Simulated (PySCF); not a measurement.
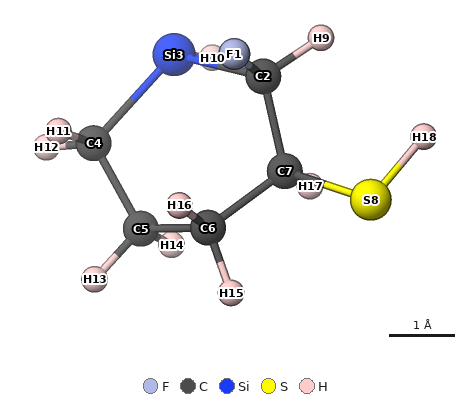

Figure 1. The structure (ball-and-stick view, seen at a tilt; atoms are numbered from 1 in the order of the input). Bond lengths as drawn: C–C 1.52 to 1.53 Å, C–F 1.39 Å, C–H 1.09 to 1.10 Å, C–S 1.86 Å, C–Si 1.90 to 1.93 Å, H–S 1.33 Å and H–Si 1.47 Å.

# EPR calculation, with input and output: C5H10FSSi

- system: C5H10FSSi, multiplicity 2
- method: UKS B3LYP, pcH-1 on C F H S Si, non-relativistic, mean-field spin-orbit, GIAO (PySCF 2.14.0)

It belongs to a series of runs on one base structure; here: H removed from Si.

## The input
```
{"job": {"kind": "epr", "basis": "pcH-1"}, "charge": 0, "multiplicity": 2}
F      0.910932    -0.180503     2.126050
C      0.800740     0.754796     1.108461
Si    -1.022232     1.375241     1.015149
C     -1.952847    -0.097170     0.256503
C     -1.167698    -0.627909    -0.946203
C      0.251463    -1.053449    -0.576945
C      1.157809     0.119647    -0.223156
S      2.903177    -0.509355    -0.253785
H      1.515967     1.548053     1.359922
H     -1.049380     2.586793     0.185578
H     -2.066260    -0.901461     0.986269
H     -2.957121     0.188876    -0.057688
H     -1.689755    -1.493691    -1.362727
H     -1.124701     0.136035    -1.727777
H      0.695620    -1.586656    -1.421288
H      0.226157    -1.740588     0.272209
H      1.102402     0.892406    -0.996660
H      3.456969     0.595254     0.244432
```

The first line tells a small driver script what to run in PySCF; the rest is the geometry in Å.

Hardware: 1 CPU thread, shared host.

Run as:
```bash
OMP_NUM_THREADS=1 python <driver script> task.json out
```

## Output
```
UKS, coarse grid
  cycle   1  E = -983.98186396  |g| = 4.53e-01
  cycle   2  E = -983.90470530  |g| = 6.51e-01
  cycle   3  E = -984.06323326  |g| = 6.48e-02
  cycle   4  E = -984.06433148  |g| = 3.43e-02
  cycle   5  E = -984.06480375  |g| = 8.06e-03
  cycle   6  E = -984.06483087  |g| = 3.85e-03
  cycle   7  E = -984.06483828  |g| = 6.93e-04
UKS, final grid
  cycle   1  E = -984.06497037  |g| = 8.74e-04
  cycle   2  E = -984.06496995  |g| = 1.30e-03
  cycle   3  E = -984.06497074  |g| = 1.36e-04
  cycle   4  E = -984.06497075  |g| = 2.62e-05
E = -984.06497075 Eh   <S^2> = 0.7515 (exact 0.7500)
g shifts (ppm)      1          2          3
  rmc          -141       -141       -141
  gc              1         79         90
  oz_so           2        520       2099
  total        -138        458       2048
hyperfine (MHz)  atom isotope    a_iso     a_fc   dipolar eigenvalues
    0   19F      17.12      17.08     -2.94      0.40      2.54
    1   13C       6.27       6.27     -4.12     -3.86      7.97
    2  29Si    -496.83    -497.79   -170.36     84.45     85.91
    3   13C      23.00      22.97     -5.22     -4.79     10.01
    4   13C      24.35      24.35     -2.90     -2.83      5.73
    5   13C       0.39       0.39     -0.44     -0.27      0.72
    6   13C      21.99      21.99     -1.83     -1.52      3.35
    7   33S       0.36       0.34     -2.50     -2.20      4.70
    8    1H      -1.12      -1.11     -3.71     -2.19      5.90
    9    1H      53.79      53.76     -9.25      0.87      8.38
   10    1H       3.34       3.34     -4.62     -2.52      7.14
   11    1H      -2.84      -2.84     -4.24     -1.88      6.11
   12    1H      23.07      23.07     -2.04     -0.74      2.78
   13    1H       0.04       0.04     -3.01     -0.85      3.86
   14    1H       2.06       2.06     -1.05     -0.54      1.59
   15    1H       0.12       0.12     -1.33     -1.02      2.35
   16    1H       2.16       2.16     -2.83     -0.72      3.55
   17    1H       0.53       0.52     -1.15     -0.25      1.41
```

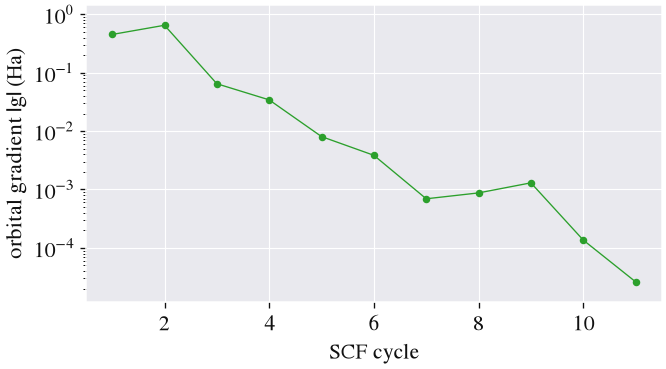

Figure 2. Convergence of the self-consistent field: orbital gradient |g| against the SCF cycle. All cycles printed in the log are drawn one after another.

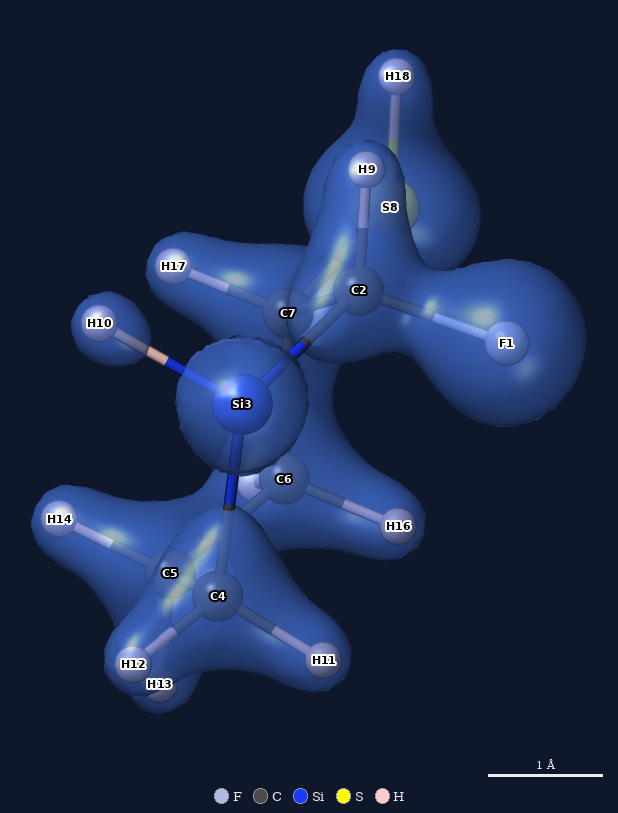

Figure 3. Isosurface of the total electron density at 1 e/Å³ (blue), seen at an oblique angle. At this value the surface falls into three separate pieces. It is pinched off along the C–Si (1.90 Å) contacts. On the grid the lowest density along these lines, outside the cores, is 1.6 e/Å³ (C–F, 1.39 Å), 1.7 e/Å³ (C–C, 1.52 Å), 1.1 e/Å³ (C–S, 1.86 Å) and 0.78 e/Å³ (C–Si, 1.90 Å).

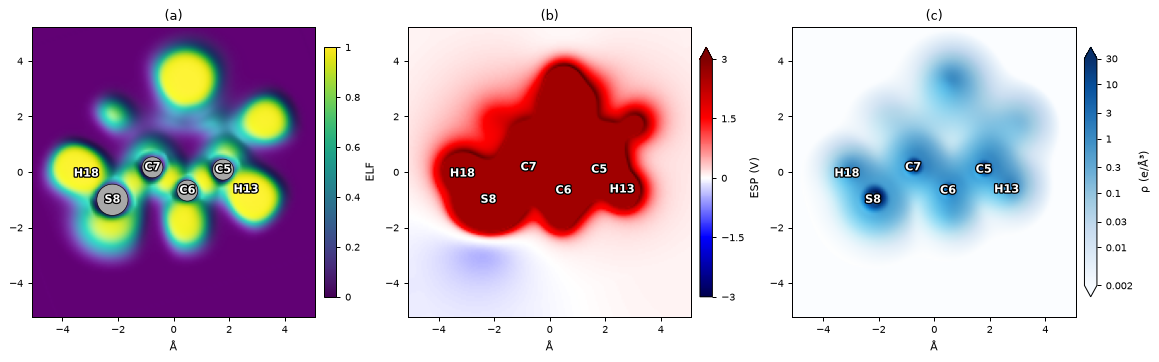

Figure 4. (a) ELF; (b) electrostatic potential; (c) electron density on the plane of atoms C7, S8 and H18. Grey discs, where drawn, cover atomic cores. C–C (1.53 Å): ρ is about 1.6 e/Å³ halfway; the ELF peaks at about 0.95 between the atoms, which marks a shared electron pair. C–S (1.86 Å): ρ is about 1.1 e/Å³ halfway; the ELF peaks at about 0.90 between the atoms, which marks a covalent bond. S–H (1.33 Å): ρ at the midpoint is about 1.4 e/Å³; the ELF climbs to about 1 towards the hydrogen.

## Key numbers

```tsv
quantity	value
outcome	converged
total energy	−984.064971 hartree
⟨S²⟩	0.751
isotropic g	2.0031
wall time	3.4 min
peak memory	1.2 GiB
```

Hardware used: one thread of Arm Neoverse N1. The machine was shared with other jobs.
